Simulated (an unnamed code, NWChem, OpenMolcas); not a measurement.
**Errors in the atomisation enthalpy at 298 K**

6 molecules, all hydrocarbons; the atomisation enthalpy at 298 K in kJ/mol, computed less measured. Shapes, held fixed at every level: PBE0-D4/def2-TZVP. Flexible molecules stand in one conformer, not always the lowest. Thermal terms are harmonic and unscaled (PBE0-D4/def2-TZVP); the spin-orbit lowering of the free atoms is taken from their spectra. Programs: unnamed code, NWChem 7.3.0, OpenMolcas 26.06. A level may come from different programs for different species; with the same settings they agree closely. Measured values: Active Thermochemical Tables, CRC Handbook of Chemistry and Physics.

Levels: A = B3LYP/6-31G* (spherical functions); B = r2SCAN0-D4/def2-TZVPP; C = CCSD(T)/CBS estimate.

```json
{"molecule": "CH4 (methane)", "from tabulated heats": "1663", "A": "+4", "B": "-14", "C": "0"}
{"molecule": "C3H6 (cyclopropane)", "from tabulated heats": "3405", "A": "-11", "B": "-21", "C": "-10"}
{"molecule": "C3H6 (SMILES C=CC)", "from tabulated heats": "3438", "A": "-10", "B": "-34", "C": "-7"}
{"molecule": "C4H6 (SMILES CC#CC)", "from tabulated heats": "4030", "A": "-19", "B": "-48", "C": "-16"}
{"molecule": "C3H8 (SMILES CCC)", "from tabulated heats": "3999", "A": "-1", "B": "-26", "C": "-4"}
{"molecule": "C6H10 (SMILES CC1CC=CC1)", "from tabulated heats": "6467", "A": "-29", "B": "-43", "C": "-10"}
```

Sum up the errors.


```
                             level                   kind  mean error  mean absolute error  worst case
B3LYP/6-31G* (spherical functions)          global hybrid       -11.0                 12.3       C6H10
             r2SCAN0-D4/def2-TZVPP          global hybrid       -31.0                 31.0        C4H6
              CCSD(T)/CBS estimate  coupled cluster or CI        -7.8                  7.8        C4H6
```

On this set CCSD(T)/CBS estimate has the smallest mean absolute error and r2SCAN0-D4/def2-TZVPP the largest. B3LYP/6-31G* (spherical functions) is too low in 5 of 6; r2SCAN0-D4/def2-TZVPP is too low in 6 of 6; CCSD(T)/CBS estimate is too low in 5 of 6. Heats of the atoms come from ATcT where it has them. The levels differ in basis as well as in method. The tabulated value of C6H10 is in doubt (older tables, estimates, or at odds with other calculations) and kept here. Over the 5 molecules whose values aren't doubted the mean absolute errors are A 9.0; B 28.6; C 7.4. For r2SCAN0-D4/def2-TZVPP the error tends to grow with the atomisation enthalpy. The CBS estimate extrapolates MP2 from def2-TZVPP and def2-QZVPP and adds CCSD(T) − MP2 in the triple-zeta set, cores frozen. The set is small.

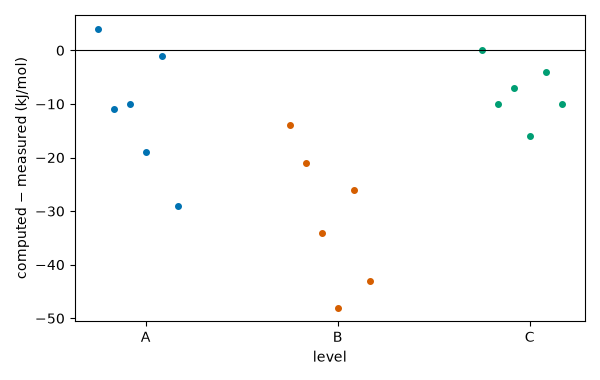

Errors of each level, one point a molecule.

Run times: r2SCAN0-D4/def2-TZVPP single point in the unnamed code (6 runs, 5 to 16 atoms), 0.5 to 4 s each on 2 threads, plus one NVIDIA H100 GPU for one of the runs; PBE0-D4/def2-TZVP vibrational analysis in the unnamed code (6 runs, 5 to 16 atoms), 1.7 s to 1.7 min each on 2 threads, plus one NVIDIA H100 GPU for one of the runs. The times give a sense of scale, and aren't a controlled comparison. Some hosts and some GPUs were shared, and the unnamed code was a development build.
